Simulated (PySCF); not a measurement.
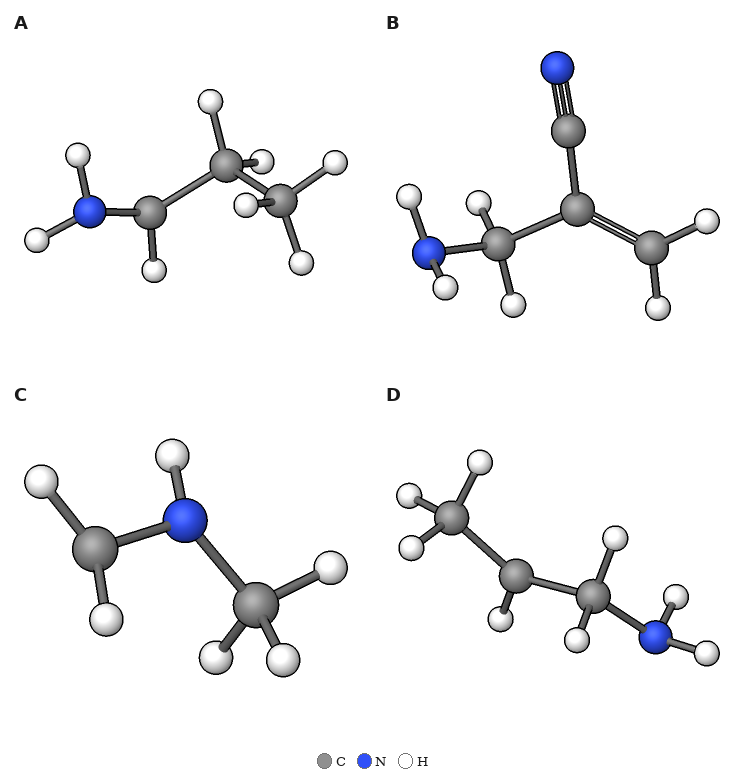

Source: calculation with PySCF.

```xyz
9
charge 0, multiplicity 2
C     1.3180   -0.3050   -0.1729
N     0.2658    0.4295    0.3358
C    -1.0861    0.0271    0.0681
H     1.1775   -0.7266   -1.1722
H     2.3218    0.0122    0.1174
H     0.4158    0.7977    1.2680
H    -1.3754   -0.9268    0.5547
H    -1.2229   -0.1050   -1.0174
H    -1.7875    0.8087    0.3954
```

Question: Which panel shows the molecule in this file?

Answer: C. The file holds C2H6N, `[CH2]NC`.

Time and hardware: 4 timed runs behind this (inputs of 9 to 12 atoms) needed 9.6 to 72 s of wall time each, on one thread (processor not recorded).
